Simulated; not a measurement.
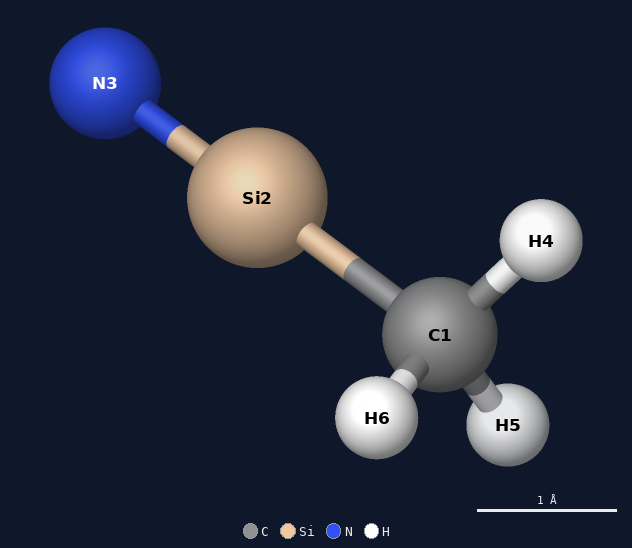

Orthographic view with a scale bar. The geometry was computed by an optimisation with PBE0-D4/def2-TZVP. No frequency run is at hand to confirm it as a minimum.

Write Cartesian coordinates in Å in the frame of the picture: x to the right, y up, z towards the viewer, origin at the mean of the atomic positions.

```xyz
6
CH3NSi
C    0.50  -0.37   0.33
Si  -0.82   0.62  -0.54
N   -1.93   1.45  -1.27
H    1.23   0.31   0.76
H    0.99  -1.03  -0.40
H    0.04  -0.97   1.11
```

The PBE0-D4/def2-TZVP relaxation behind this (6 atoms in its input) took 6 s on 2 threads of Arm Neoverse V2. The host was shared with other jobs. The program was a development build.
